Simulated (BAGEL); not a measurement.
**HF/6-31G(d) (density fitting with qzvpp-jkfit, spherical functions) run of GeNH2F (SMILES [NH2][Ge][F])**

Aim: the vertical ionisation energy of GeNH2F at HF/6-31G* (density fitting with qzvpp-jkfit, spherical functions), from 2 runs. 

The results are computed with BAGEL 1.2.2.

## Step 1: The molecule

The species is GeNH2F (5 atoms), meant as a singlet with charge 0. SMILES: `[NH2][Ge][F]`. The coordinates come from a PBE0-D4/def2-TZVP relaxation. This is one conformer, not always the lowest.

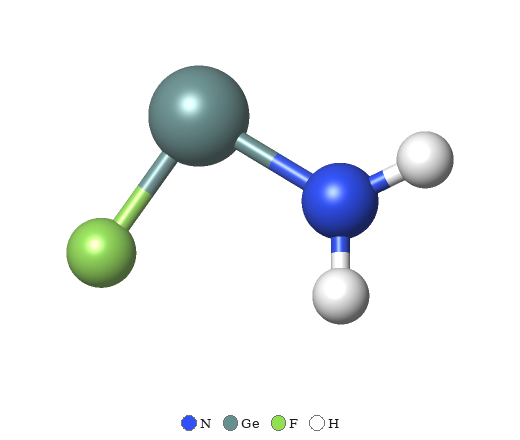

Viewed from a chosen angle; nitrogen blue, germanium teal, fluorine green, hydrogen white.

## Step 2: The energy at HF/6-31G(d) (density fitting with qzvpp-jkfit, spherical functions)

Input file hf.json:

```json
{ "bagel" : [

{
  "title" : "molecule",
  "basis" : "6-31gs.json",
  "df_basis" : "qzvpp-jkfit",
  "angstrom" : true,
  "geometry" : [
    { "atom" : "N", "xyz" : [      -0.477700,       0.347600,      -0.204700 ] },
    { "atom" : "Ge", "xyz" : [       0.434100,      -0.305200,       1.217200 ] },
    { "atom" : "F", "xyz" : [       1.598300,      -1.203900,       0.235500 ] },
    { "atom" : "H", "xyz" : [      -1.280100,       0.952600,      -0.130600 ] },
    { "atom" : "H", "xyz" : [      -0.224500,       0.135300,      -1.158700 ] }
  ]
},

{
  "title" : "hf"
},

{
  "title" : "print",
  "file" : "orbitals.molden",
  "orbitals" : true
}

]}
```

The basis set 6-31G* is read from a file made from the Basis Set Exchange's data (not shown).

Run with:

```sh
BAGEL_NUM_THREADS=1 BAGEL hf.json > hf.out
```

The program printed:

```text
* using 1 threads per process

  ===============================================================
  ===============================================================

  *** Geometry ***

  { "atom" : "N", "xyz" : [     -0.902722,      0.656869,     -0.386827 ] },
  { "atom" : "Ge", "xyz" : [      0.820330,     -0.576744,      2.300175 ] },
  { "atom" : "F", "xyz" : [      3.020349,     -2.275041,      0.445031 ] },
  { "atom" : "H", "xyz" : [     -2.419038,      1.800153,     -0.246798 ] },
  { "atom" : "H", "xyz" : [     -0.424244,      0.255680,     -2.189626 ] },

  Number of auxiliary basis functions:      456

  Since a DF basis is specified, we compute 2- and 3-index integrals:
    o Being stored without compression. Storage requirement is 0.015 GB

  Number of basis functions:       64
  Number of electrons      :       50

    * METHOD: MOLECULE                             0.20

  *** RHF ***

  === Nuclear Repulsion ===
   188.5837836184

      * DIIS with orbital gradients will be used.

  === RHF iteration (6-31gs.json) ===
      0      -2229.90062497          0.02777477           0.04
      1      -2230.05301627          0.01998545           0.04
      2      -2230.17041171          0.00149746           0.04
      3      -2230.17177560          0.00058682           0.04
      4      -2230.17190175          0.00014965           0.04
      5      -2230.17192025          0.00004359           0.04
      6      -2230.17192208          0.00001651           0.04
      7      -2230.17192228          0.00000670           0.04
      8      -2230.17192230          0.00000184           0.04
      9      -2230.17192230          0.00000080           0.04
     10      -2230.17192230          0.00000028           0.04
     11      -2230.17192230          0.00000011           0.04
     12      -2230.17192230          0.00000005           0.04
     13      -2230.17192230          0.00000002           0.04
     14      -2230.17192230          0.00000001           0.04
    * SCF iteration converged.

    * Permanent dipole moment:
           (    0.833681,    -0.626389,     0.037737) a.u.

    * METHOD: HF                                   0.80

    * METHOD: PRINT                                0.01

  ===============================================================
```

It took 1.1 s on 1 thread of Arm Neoverse V1, shared host; peak memory 0.093 GiB.

## Step 3: The doublet cation at the same level

Input file input.json:

```json
{ "bagel" : [

{
  "title" : "molecule",
  "basis" : "6-31gs.json",
  "df_basis" : "qzvpp-jkfit",
  "angstrom" : true,
  "geometry" : [
    { "atom" : "N", "xyz" : [      -0.477700,       0.347600,      -0.204700 ] },
    { "atom" : "Ge", "xyz" : [       0.434100,      -0.305200,       1.217200 ] },
    { "atom" : "F", "xyz" : [       1.598300,      -1.203900,       0.235500 ] },
    { "atom" : "H", "xyz" : [      -1.280100,       0.952600,      -0.130600 ] },
    { "atom" : "H", "xyz" : [      -0.224500,       0.135300,      -1.158700 ] }
  ]
},

{
  "title" : "uhf",
  "charge" : 1,
  "nopen" : 1
},

{
  "title" : "print",
  "file" : "orbitals.molden",
  "orbitals" : true
}

]}
```

The basis set 6-31G* is read from a file made from the Basis Set Exchange's data (not shown).

Run with:

```sh
BAGEL_NUM_THREADS=1 BAGEL input.json > input.out
```

The program printed:

```text
* using 1 threads per process

  ===============================================================
  ===============================================================

  *** Geometry ***

  { "atom" : "N", "xyz" : [     -0.902722,      0.656869,     -0.386827 ] },
  { "atom" : "Ge", "xyz" : [      0.820330,     -0.576744,      2.300175 ] },
  { "atom" : "F", "xyz" : [      3.020349,     -2.275041,      0.445031 ] },
  { "atom" : "H", "xyz" : [     -2.419038,      1.800153,     -0.246798 ] },
  { "atom" : "H", "xyz" : [     -0.424244,      0.255680,     -2.189626 ] },

  Number of auxiliary basis functions:      456

  Since a DF basis is specified, we compute 2- and 3-index integrals:
    o Being stored without compression. Storage requirement is 0.015 GB

  Number of basis functions:       64
  Number of electrons      :       50

    * METHOD: MOLECULE                             0.20

  *** Open-shell HF ***

  === Nuclear Repulsion ===
   188.5837836184

      * DIIS with orbital gradients will be used.

  === UHF iteration (6-31gs.json) ===
      0      -2229.56270957          0.05185255           0.08
      1      -2229.69524493          0.04173592           0.08
      2      -2229.76259451          0.02944888           0.08
      3      -2229.82711592          0.00146318           0.08
      4      -2229.82781697          0.00069952           0.08
      5      -2229.82798402          0.00026215           0.08
      6      -2229.82803629          0.00012845           0.08
      7      -2229.82805847          0.00007073           0.08
      8      -2229.82806924          0.00004170           0.08
      9      -2229.82807338          0.00002173           0.08
     10      -2229.82807474          0.00000920           0.08
     11      -2229.82807524          0.00000365           0.08
     12      -2229.82807544          0.00000235           0.08
     13      -2229.82807556          0.00000113           0.08
     14      -2229.82807562          0.00000099           0.08
     15      -2229.82807565          0.00000091           0.08
     16      -2229.82807567          0.00000091           0.08
     17      -2229.82807568          0.00000089           0.08
     18      -2229.82807570          0.00000075           0.08
     19      -2229.82807571          0.00000062           0.08
     20      -2229.82807571          0.00000049           0.08
     21      -2229.82807571          0.00000042           0.08
     22      -2229.82807572          0.00000032           0.08
     23      -2229.82807572          0.00000019           0.08
     24      -2229.82807572          0.00000006           0.08
     25      -2229.82807572          0.00000003           0.08
     26      -2229.82807572          0.00000001           0.08
     27      -2229.82807572          0.00000001           0.08
    * SCF iteration converged.

    * S^2 (UHF) is 0.7639

    * Permanent dipole moment:
           (    1.113847,    -0.856245,    -0.785864) a.u.

    * METHOD: UHF                                  2.52

    * METHOD: PRINT                                0.01

  ===============================================================
```

Wall time 2.9 s (1 thread of Arm Neoverse V1, shared host); peak memory 0.093 GiB.

## Step 4: Summary of results

At HF/6-31G* (density fitting with qzvpp-jkfit, spherical functions):

| quantity | value |
| --- | --- |
| singlet GeNH2F: total energy | -2230.17192 Eh |
| singlet GeNH2F: dipole moment | 2.65 D |
| singlet GeNH2F: HOMO energy | -10.23 eV |
| singlet GeNH2F: LUMO energy | 1.63 eV |
| singlet GeNH2F: HOMO–LUMO gap | 11.85 eV |
| doublet cation: total energy | -2229.82808 Eh |
| doublet cation: ⟨S²⟩ | 0.764 |
| vertical ionisation energy (to the doublet cation) | 9.357 eV |

**Reading.** Removing an electron at fixed nuclei costs 9.36 eV (216 kcal/mol). −ε(HOMO) before ionisation, 10.23 eV, is 0.87 eV above this ionisation energy.
